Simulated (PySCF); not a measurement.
# C6H9BSi: what the fields show

```yaml
atoms:
  - { symbol: C, position_ang: [3.3731, -0.5576, 0.6292] }
  - { symbol: C, position_ang: [2.2039, -0.5705, 0.9092] }
  - { symbol: Si, position_ang: [0.3816, -0.5640, 1.2893] }
  - { symbol: B, position_ang: [-0.6353, 0.1155, -0.2536] }
  - { symbol: C, position_ang: [-0.3844, 1.5416, -0.8117] }
  - { symbol: C, position_ang: [0.6411, 2.3235, -0.4691] }
  - { symbol: C, position_ang: [-1.7260, -0.7234, -0.9693] }
  - { symbol: C, position_ang: [-2.3855, -1.7485, -0.4282] }
  - { symbol: H, position_ang: [4.4002, -0.5526, 0.3975] }
  - { symbol: H, position_ang: [0.2654, 0.2578, 2.5166] }
  - { symbol: H, position_ang: [0.1216, -1.9517, 1.7310] }
  - { symbol: H, position_ang: [-1.0753, 1.9437, -1.5498] }
  - { symbol: H, position_ang: [1.3837, 1.9999, 0.2440] }
  - { symbol: H, position_ang: [0.7965, 3.3038, -0.8955] }
  - { symbol: H, position_ang: [-2.0168, -0.4402, -1.9789] }
  - { symbol: H, position_ang: [-3.1731, -2.2771, -0.9451] }
  - { symbol: H, position_ang: [-2.1777, -2.0883, 0.5746] }
```

Geometry: GFN2-xTB.

Computed with PBE0/pcSseg-1, SCF density, gas phase, non-relativistic (PySCF 2.14.0).

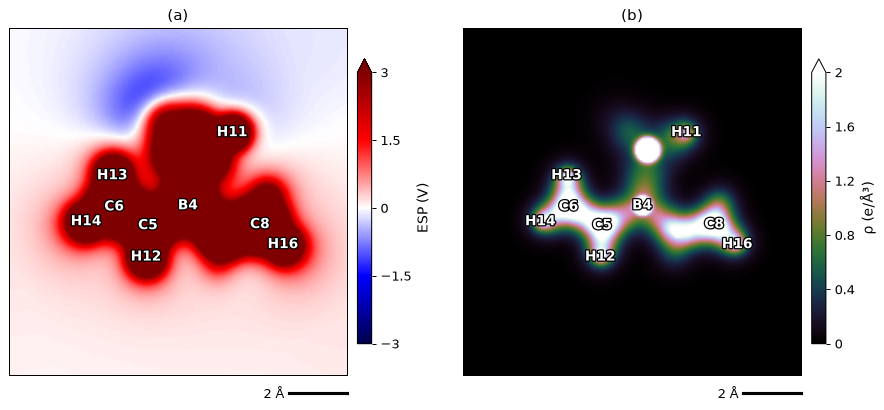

Figure 1. (a) molecular electrostatic potential; (b) electron density on the plane of atoms C6, C5 and H12.

Describe what can be read from this map.

Atoms in the plane: B, C and H.
C–B (1.55 Å): the density is about 1.4 e/Å³ at the midpoint.
C–H (1.08 Å): ρ is about 2.1 e/Å³ halfway.
C–C (1.33 Å): ρ is about 2.3 e/Å³ halfway.
In this plane, outside the dense part of the molecule, the potential is most negative (−1.0 V) near C2, which lies off the plane.

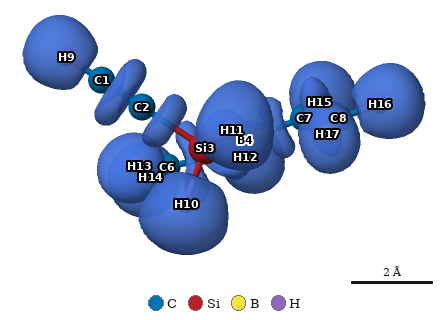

Figure 2. Isosurface of the ELF at 0.8 (blue), seen from one side. Core shells and regions of very low density are left out.

Describe the localisation domains.

At this value the surface marks out two regions between bonded B–C atoms (shared pairs), one region between bonded B–Si atoms (shared pairs), three regions between bonded C–C atoms (shared pairs), one region between bonded C–Si atoms (shared pairs) and nine regions around hydrogen nuclei. Along the contacts the grid gives the following. C–C (1.20 Å): the ELF peaks at about 0.85 between the atoms (a short, multiple covalent bond). C–B (1.55 Å): the ELF peaks at about 1 between the atoms, as expected for a shared electron pair.

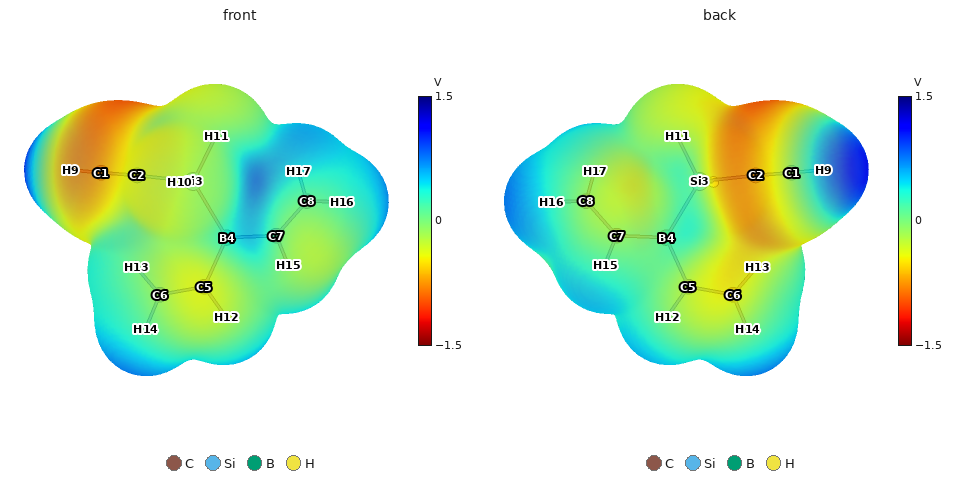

Figure 3. The electrostatic potential painted on the density surface at 0.001 e/bohr³, seen from the front and from behind; red is negative and blue positive.

Which sites attract a positive test charge, and which a negative one?

A positive charge is drawn to the negative regions and a negative charge to the positive ones. The most negative region (about −0.9 V, or −21 kcal/mol for a unit charge) lies over C1 and C2, the most positive (about +1.1 V, or +25 kcal/mol for a unit charge) over H9.

How polar is the molecule by this calculation?

Its dipole moment is 1.58 D.

Cost: the PBE0/pcSseg-1 NMR shielding run behind this (17 atoms in its input) took 40 s of wall time on one thread of Arm Neoverse V2, with a peak memory of 0.84 GiB. The host was shared with other jobs.
